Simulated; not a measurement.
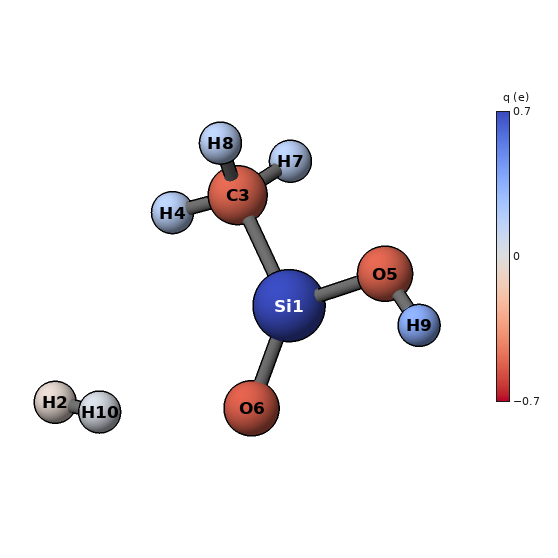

Atoms are coloured by their Mulliken charges. The geometry was computed by an optimisation with PBE0-D4/def2-TZVP. Properties computed with RKS PBE0-D4/def2-TZVP.

### Which atom carries the highest charge (most positive or least negative)?

Si1 (0.70 e).

### And the lowest?

O6 (−0.52 e).

List the Mulliken charges.

```
atom  value (e)
 Si1       0.70
  H2      −0.05
  C3      −0.50
  H4       0.17
  O5      −0.50
  O6      −0.52
  H7       0.16
  H8       0.16
  H9       0.35
 H10       0.04
```

Mulliken values depend strongly on the basis set and can even reverse the polarity of a bond.

Timing: the PBE0-D4/def2-TZVP run behind this (10 atoms in its input) took 69 s of wall time on 4 threads of Arm Neoverse V2. The host was shared with other jobs. The program was a development build.
